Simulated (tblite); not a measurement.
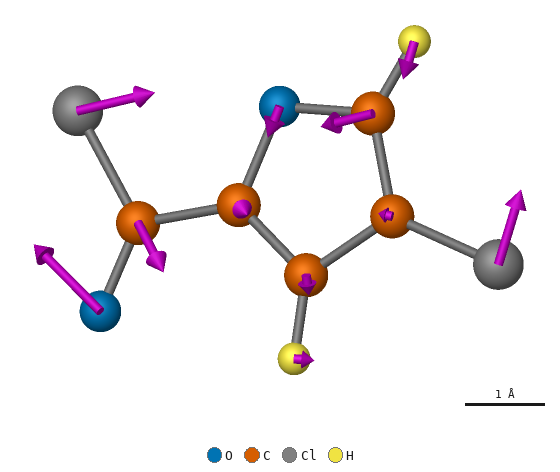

A relaxation of C5H2Cl2O2. The starting structure is drawn; purple arrows show the displacements, magnified 20 times. The two geometries are superimposed by the best rigid fit.

Style: ball-and-stick. Shown at a tilt.

Theory: GFN2-xTB geometry optimisation, gas phase (tblite 0.8.0). 

### What did the optimiser do to the structure, and how much energy did it gain?

The largest move after the best rigid fit is that of an O atom, 0.069 Å. Largest moves by element: O 0.069 Å, Cl 0.055 Å, C 0.043 Å, H 0.025 Å. Among the contacts that change: C–O 1.228 → 1.191 Å, C–O 1.359 → 1.328 Å, C–Cl 1.740 → 1.763 Å, C–O 1.367 → 1.349 Å. Bond angles that change, for instance: O–C–C 121.0° → 126.9°, O–C–Cl 124.4° → 121.0°, C–C–H 134.6° → 131.3°. The energy falls by 0.117 eV in 25 geometry steps. Cost: 0.15 s on 1 thread of Intel(R) Xeon(R) 6975P-C (shared host).
